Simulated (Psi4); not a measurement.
Run report: CH3BeF, field calculation

- system: CH3BeF, SMILES [CH3][Be][F]
- method: ACPF/aug-pcseg-0, RHF, in an applied electric field (Psi4 1.11)

The geometry comes from this level: GFN2-xTB.

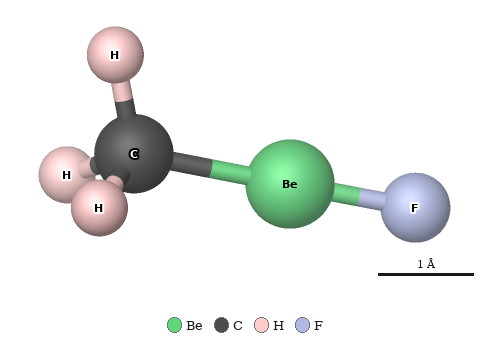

*The structure (ball-and-stick view, seen at a tilt). Sticks mark near contacts.*

Bond lengths as drawn: Be–C 1.72 Å, Be–F 1.38 Å and C–H 1.09 Å.

### Results in brief

```tsv
quantity	value
outcome	converged
total energy	−153.625499 hartree
SCF energy	−153.361997 hartree
MP2 energy	−153.611953 hartree
correlation energy	−0.263502 hartree
basis functions	45
HOMO	−12.57 eV
LUMO	0.37 eV
hardware	1 thread of INTEL XEON PLATINUM @ 2.10GHz (Emerald Rapids), 24 GiB of memory available, shared host
wall time	2.4 s
peak memory	0.21 GiB
```

### The input (job.py)
```python
import psi4

psi4.set_memory(1600000000)
psi4.set_num_threads(1)
psi4.core.set_output_file('psi4.out', False)

m = psi4.geometry("""
0 1
Be    -0.009510     0.008170    -1.137940
C      0.001990     0.000990     0.582560
H     -0.430090     0.890600     1.034950
H      0.998760    -0.072200     1.014320
H     -0.550320    -0.828800     1.020830
F     -0.010840     0.001240    -2.514720
units angstrom
symmetry c1
no_reorient
no_com
""")

psi4.set_options({
    'reference': 'rhf',
    'scf_type': 'direct',
    'freeze_core': True,
    'perturb_h': True,
    'perturb_with': 'dipole',
    'perturb_dipole': [0.005, 0.0, 0.0],
})

result, w = psi4.energy('acpf/aug-pcseg-0', molecule=m, return_wfn=True)
print(f'total energy {result:.8f} hartree = {result * 27.211386:.5f} eV')
```

Command:
```bash
python job.py
```

### Output
```
=> Loading Basis Set <=

    Name: AUG-PCSEG-0
    Role: ORBITAL
    Keyword: BASIS

         ---------------------------------------------------------
                                   SCF
                              RHF Reference
                        1 Threads,   1525 MiB Core
         ---------------------------------------------------------

  ==> Geometry <==

    Molecular point group: c1
    Full point group: C1

    Geometry (in Angstrom), charge = 0, multiplicity = 1:

       Center              X                  Y                   Z               Mass
    ------------   -----------------  -----------------  -----------------  -----------------
         BE          -0.009510000000     0.008170000000    -1.137940000000     9.012183065000
         C            0.001990000000     0.000990000000     0.582560000000    12.000000000000
         H           -0.430090000000     0.890600000000     1.034950000000     1.007825032230
         H            0.998760000000    -0.072200000000     1.014320000000     1.007825032230
         H           -0.550320000000    -0.828800000000     1.020830000000     1.007825032230
         F           -0.010840000000     0.001240000000    -2.514720000000    18.998403162730

  Running in c1 symmetry.

  Rotational constants: A =      5.62942  B =      0.11994  C =      0.11994 [cm^-1]
  Rotational constants: A = 168765.78815  B =   3595.69325  C =   3595.65918 [MHz]
  Nuclear repulsion =   46.672035542832575

  Charge       = 0
  Multiplicity = 1
  Electrons    = 22
  Nalpha       = 11
  Nbeta        = 11

  ==> Algorithm <==

  SCF Algorithm Type is DIRECT.
  DIIS enabled.
  MOM disabled.
  Fractional occupation disabled.
  Guess Type is SAD.
  Energy threshold   = 1.00e-08
  Density threshold  = 1.00e-08
  Integral threshold = 1.00e-12

  ==> Primary Basis <==

  Basis Set: AUG-PCSEG-0
    Blend: AUG-PCSEG-0
    Number of shells: 29
    Number of basis functions: 45
    Number of Cartesian functions: 45
    Spherical Harmonics?: true
    Max angular momentum: 1

   => Loading Basis Set <=

    Name: (AUG-PCSEG-0 AUX)
    Role: JKFIT
    Keyword: DF_BASIS_SCF

  Starting with a DF guess...

  ==> Integral Setup <==

  DFHelper Memory: AOs need 0.005 GiB; user supplied 1.118 GiB.
  SCF_SUBTYPE=INCORE selected. In-core MEM_DF algorithm will be used.
  Using in-core AOs.

  ==> MemDFJK: Density-Fitted J/K Matrices <==

    J tasked:                   Yes
    K tasked:                   Yes
    wK tasked:                   No
    Memory [MiB]:              1144
    Algorithm:                 Core
    Schwarz Cutoff:           1E-12
    Mask sparsity (%):       0.9877
    Fitting Condition:        1E-10

   => Auxiliary Basis Set <=

  Basis Set: (AUG-PCSEG-0 AUX)
    Blend: DEF2-UNIVERSAL-JKFIT
    Number of shells: 85
    Number of basis functions: 257
    Number of Cartesian functions: 302
    Spherical Harmonics?: true
    Max angular momentum: 4

  Perturbing V by 0.005000 mu(x).
  Minimum eigenvalue in the overlap matrix is 1.5025751842E-03.
  Reciprocal condition number of the overlap matrix is 1.8031765158E-04.
    Using symmetric orthogonalization.

  ==> Pre-Iterations <==

  SCF Guess: Superposition of Atomic Densities via on-the-fly atomic UHF (no occupation information).

   -------------------------
    Irrep   Nso     Nmo
   -------------------------
     A         45      45
   -------------------------
    Total      45      45
   -------------------------

  ==> Iterations <==

                           Total Energy        Delta E     RMS |[F,P]|

   @DF-RHF iter SAD:  -152.17198656605987   -1.52172e+02   0.00000e+00
   @DF-RHF iter   1:  -153.20159647242605   -1.02961e+00   1.36826e-02 DIIS/ADIIS
   @DF-RHF iter   2:  -153.31996075795624   -1.18364e-01   7.68433e-03 DIIS/ADIIS
   @DF-RHF iter   3:  -153.36090395087353   -4.09432e-02   8.73804e-04 DIIS/ADIIS
   @DF-RHF iter   4:  -153.36166579838451   -7.61848e-04   2.84433e-04 DIIS/ADIIS
   @DF-RHF iter   5:  -153.36179412920643   -1.28331e-04   4.23662e-05 DIIS
   @DF-RHF iter   6:  -153.36179909299324   -4.96379e-06   6.40890e-06 DIIS
   @DF-RHF iter   7:  -153.36179923339202   -1.40399e-07   1.41303e-06 DIIS
   @DF-RHF iter   8:  -153.36179923925920   -5.86718e-09   2.11292e-07 DIIS
   @DF-RHF iter   9:  -153.36179923940898   -1.49782e-10   2.64799e-08 DIIS
   @DF-RHF iter  10:  -153.36179923941089   -1.90425e-12   4.16766e-09 DIIS

  DF guess converged.

  ==> DirectJK: Integral-Direct J/K Matrices <==

    J tasked:                  Yes
    K tasked:                  Yes
    wK tasked:                  No
    Integrals threads:           1
    Screening Type:           CSAM
    Screening Cutoff:        1E-12
    Incremental Fock:           No

   @RHF iter  11:  -153.36199694929013   -1.53362e+02   2.93944e-06 DIIS
   @RHF iter  12:  -153.36199695441724   -5.12711e-09   6.67236e-07 DIIS
   @RHF iter  13:  -153.36199695467457   -2.57330e-10   3.35544e-07 DIIS
   @RHF iter  14:  -153.36199695474735   -7.27880e-11   3.78461e-08 DIIS
   @RHF iter  15:  -153.36199695475000   -2.64322e-12   1.18363e-08 DIIS
   @RHF iter  16:  -153.36199695475031   -3.12639e-13   3.66827e-09 DIIS
  Energy and wave function converged.

  ==> Post-Iterations <==

    Orbital Energies [Eh]
    ---------------------

    Doubly Occupied:

       1A    -26.281408     2A    -11.201850     3A     -4.721477
       4A     -1.552573     5A     -0.928765     6A     -0.682260
       7A     -0.632689     8A     -0.632677     9A     -0.544470
      10A     -0.542881    11A     -0.462053

    Virtual:

      12A      0.013517    13A      0.050676    14A      0.056288
      15A      0.062810    16A      0.092422    17A      0.095302
      18A      0.096980    19A      0.146377    20A      0.162459
      21A      0.170960    22A      0.200007    23A      0.224612
      24A      0.264267    25A      0.266909    26A      0.357223
      27A      0.362028    28A      0.430148    29A      0.457409
      30A      0.470523    31A      0.470948    32A      0.496392
      33A      0.585692    34A      1.001324    35A      1.028138
      36A      1.029087    37A      1.164116    38A      1.246541
      39A      1.284609    40A      1.286319    41A      1.391438
      42A      2.246820    43A      2.475251    44A      2.475422
      45A      2.723119

    Final Occupation by Irrep:
              A
    DOCC [    11 ]
    NA   [    11 ]
    NB   [    11 ]

  @RHF Final Energy:  -153.36199695475031

   => Energetics <=

    Nuclear Repulsion Energy =             46.6720355428325746
    One-Electron Energy =                -303.7018572901255311
    Two-Electron Energy =                 103.6678247925426319
    Total Energy =                       -153.3619969547503104

Computation Completed

Properties will be evaluated at   0.000000,   0.000000,   0.000000 [a0]

Properties computed using the SCF density matrix

 Multipole Moments:

 ------------------------------------------------------------------------------------
     Multipole            Electronic (a.u.)      Nuclear  (a.u.)        Total (a.u.)
 ------------------------------------------------------------------------------------

 L = 1.  Multiply by 2.5417464519 to convert [e a0] to [Debye]
 Dipole X            :          0.1027672           -0.1990071           -0.0962399
 Dipole Y            :         -0.0651088            0.0744174            0.0093086
 Dipole Z            :         39.6426854          -38.9638472            0.6788382
 Magnitude           :                                                    0.6856895

 ------------------------------------------------------------------------------------

	total time  =          1 seconds =       0.02 minutes
 MINTS: Wrapper to libmints.

   Calculation information:
      Number of threads:                 1
      Number of atoms:                   6
      Number of AO shells:              29
      Number of SO shells:              29
      Number of primitives:             44
      Number of atomic orbitals:        45
      Number of basis functions:        45

      Number of irreps:                  1
      Integral cutoff                 1.00e-12
      Number of functions per irrep: [  45 ]

 OEINTS: Overlap, kinetic, potential, dipole, and quadrupole integrals
         stored in file 35.

      Computing two-electron integrals...done
      Computed 500853 non-zero two-electron integrals.
        Stored in file 33.

        ==> Transform all two-electron integrals <==

	Presorting SO-basis two-electron integrals.
	Sorting File: SO Ints (nn|nn) nbuckets = 1
	Constructing frozen core operators
	Starting first half-transformation.
	Sorting half-transformed integrals.
	First half integral transformation complete.
	Starting second half-transformation.
	Two-electron integral transformation complete.

	total time  =          0 seconds =       0.00 minutes

        **********************************************************
        *                                                        *
        *                   CCSD Integral Sort                   *
        *                                                        *
        **********************************************************

        CC integral sort will use                     16.21 mb

        Number of (ab|cd) temporary files:                2
        Number of (ab|ci) temporary files:                3
        Starting temporary file number:                 270

        Initial sort........done.

        Sort (IJ|KL)........done.
        Sort (IJ|KA) 1/2....done.
        Sort (IJ|KA) 2/2....done.
        Sort (IA|JB)........done.
        Sort (IJ|AB)........done.
        Sort (IA|BC) 1/3....done.
        Sort (IA|BC) 2/3....done.
        Sort (IA|BC) 3/3....done.
        Sort (AB|CD) 1/2....done.
        Sort (AB|CD) 2/2....done.

	total time  =          0 seconds =       0.00 minutes

        *******************************************************
        *                                                     *
        *                        ACPF                         *
        *          Averaged Coupled Pair Functional           *
        *                                                     *
        *                                                     *
        *******************************************************

  ==> Input parameters <==

        Freeze core orbitals?                 yes
        Use frozen natural orbitals?           no
        r_convergence:                  1.000e-07
        e_convergence:                  1.000e-06
        Number of DIIS vectors:                 8
        Number of frozen core orbitals:         3
        Number of active occupied orbitals:     8
        Number of active virtual orbitals:     34
        Number of frozen virtual orbitals:      0

  ==> Memory <==

        available memory =                           1525.88 mb
        minimum memory requirements for QCISD =         1.72 mb
        (T) algorithm:                                  1.28 mb (low-memory)
        memory requirements for QCISD(T) =              1.28 mb

  ==> Define tiling <==

        v(ab,cd) diagrams will be evaluated in   1 blocks.
        v(ab,ci) diagrams will be evaluated in   1 blocks over ov2.
        v(ab,ci) diagrams will be evaluated in   1 blocks over ov.

  Allocate cpu memory (     4.42 mb).....done.
  Initialize cpu memory..................done.

  Begin ACPF iterations

   Iter  DIIS          Energy       d(Energy)          |d(T)|     time
      0   0 1   -0.2499565043   -0.2499565043    0.2424126914        0
      1   1 1   -0.2500939033   -0.0001373990    0.0590800362        0
      2   2 1   -0.2615329137   -0.0114390104    0.0223729110        0
      3   3 1   -0.2630901902   -0.0015572765    0.0103542301        0
      4   4 1   -0.2634817062   -0.0003915161    0.0020759795        0
      5   5 1   -0.2634992757   -0.0000175695    0.0008493337        0
      6   6 1   -0.2635018877   -0.0000026120    0.0002262329        0
      7   7 1   -0.2635020667   -0.0000001790    0.0000779478        0
      8   8 1   -0.2635020880   -0.0000000213    0.0000227239        0
      9   8 2   -0.2635020897   -0.0000000017    0.0000082023        0
     10   8 3   -0.2635020899   -0.0000000002    0.0000030850        0
     11   8 4   -0.2635020899   -0.0000000000    0.0000009602        0
     12   8 5   -0.2635020899   -0.0000000000    0.0000003467        0
     13   8 6   -0.2635020899   -0.0000000000    0.0000001261        0
     14   8 7   -0.2635020899   -0.0000000000    0.0000000395        0

  ACPF iterations converged!

  ACPF variational energy:      -0.263502089934
  ACPF transition energy:       -0.263502088849

        OS SCS-MP2 correlation energy:          -0.227608918175
        SS SCS-MP2 correlation energy:          -0.020094135271
        SCS-MP2 correlation energy:             -0.247703053446
      * SCS-MP2 total energy:                 -153.609700008196

        OS MP2 correlation energy:              -0.189674098479
        SS MP2 correlation energy:              -0.060282405813
        MP2 correlation energy:                 -0.249956504292
      * MP2 total energy:                     -153.611953459043

        OS ACPF correlation energy:             -0.213272829895
        SS ACPF correlation energy:             -0.050229258954
        ACPF correlation energy:                -0.263502089934
      * ACPF total energy:                    -153.625499044685

  Total time for ACPF iterations:       0.13 s (user)
                                        0.13 s (system)
                                           0 s (total)

  Time per iteration:                   0.01 s (user)
                                        0.01 s (system)
                                        0.00 s (total)

	total time  =          0 seconds =       0.00 minutes
```

### Standard output
```
total energy -153.62549904 hartree = -4180.36275 eV
```

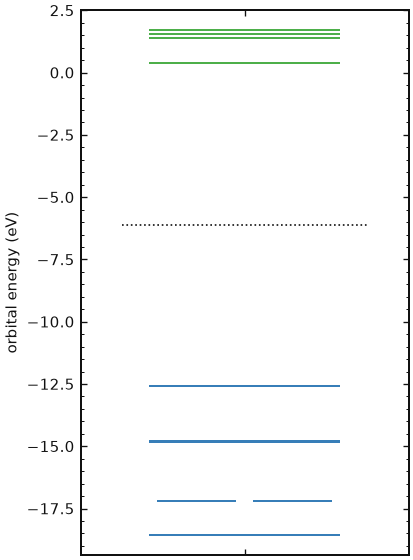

*Orbital energies near the frontier; the dotted line parts filled from empty levels, and levels within 0.02 eV of each other stand side by side.*

Highest filled −12.57 eV, lowest empty 0.37 eV, 12.94 eV apart.
